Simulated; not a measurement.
```xyz
6

B    -1.6743   -0.9571    0.0355
B    -0.0449   -1.0375   -0.4047
O    -2.8458   -0.8963    0.2986
O     0.8635   -1.1505    0.5790
H     0.2900   -0.9950   -1.5554
H     1.7722   -1.1914    0.2662
```

Geometry: PBE0-D4/def2-TZVP.

Theory: isolated molecule in a Gaussian basis; Kohn-Sham density functional theory, functional PBE0.

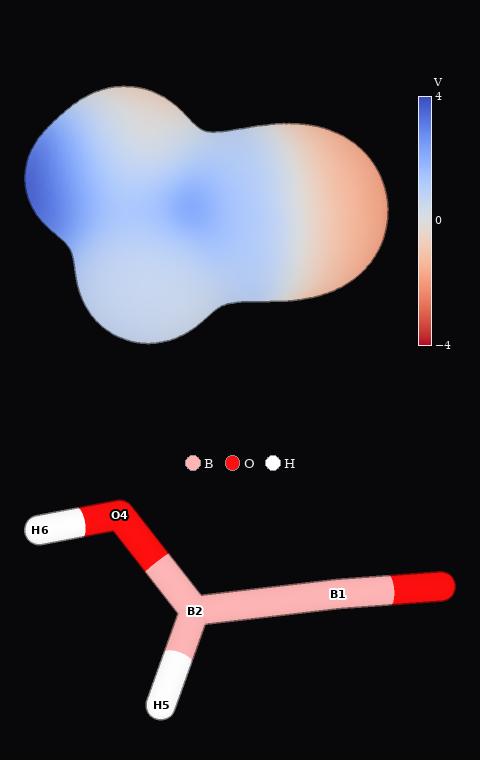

B₂H₂O₂ (SMILES O=BBO). The molecular electrostatic potential painted on the density surface at 0.002 e/bohr³, seen at a tilt; red is negative and blue positive. The bare structure is drawn below in the same view.

Question: Where is the surface potential most negative and most positive?

Answer: The most negative region (about −1.9 V) lies over O3, the most positive (about +3.4 V) over H6. O3 is a likely acceptor of a hydrogen bond.

Question: What dipole moment does the calculation give?

Answer: Its dipole moment is 4.71 D.

Timing: the run behind this (6 atoms in its input) needed 6.3 s of wall time on 2 threads of Intel Xeon at 2.5 GHz (Skylake/Cascade Lake). The host was shared with other jobs. The program was a development build.
